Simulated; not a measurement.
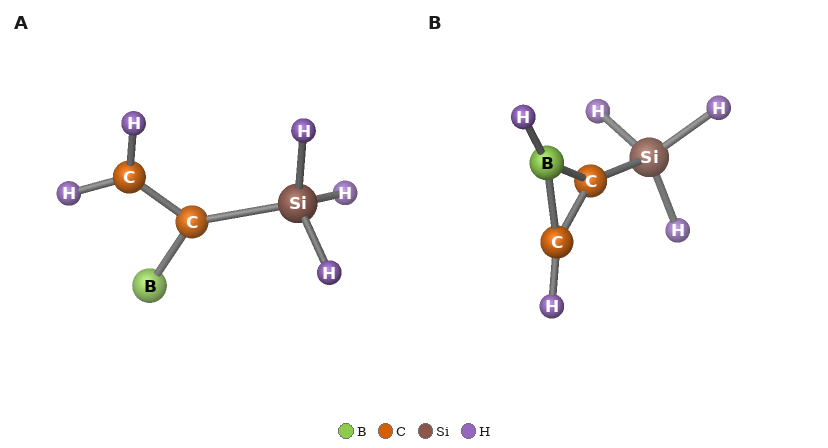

2 stationary structures of one formula. Geometries: PBE-D4/def2-SVP. Electronic energies: PBE-D4/def2-SVP, without zero-point energy. No frequency run is at hand to confirm each as a minimum. Each is one conformer, not always the lowest.

**Rank them by energy, lowest first.**

B is lowest; A lies 242.4 kJ/mol above it.

Time and hardware: of two timed runs behind this (inputs of 9 atoms), the shorter took 20 s of wall time and the longer 30 s, on 2 threads of Arm Neoverse V1. The hosts were shared, so the times are rough. The program was a development build.
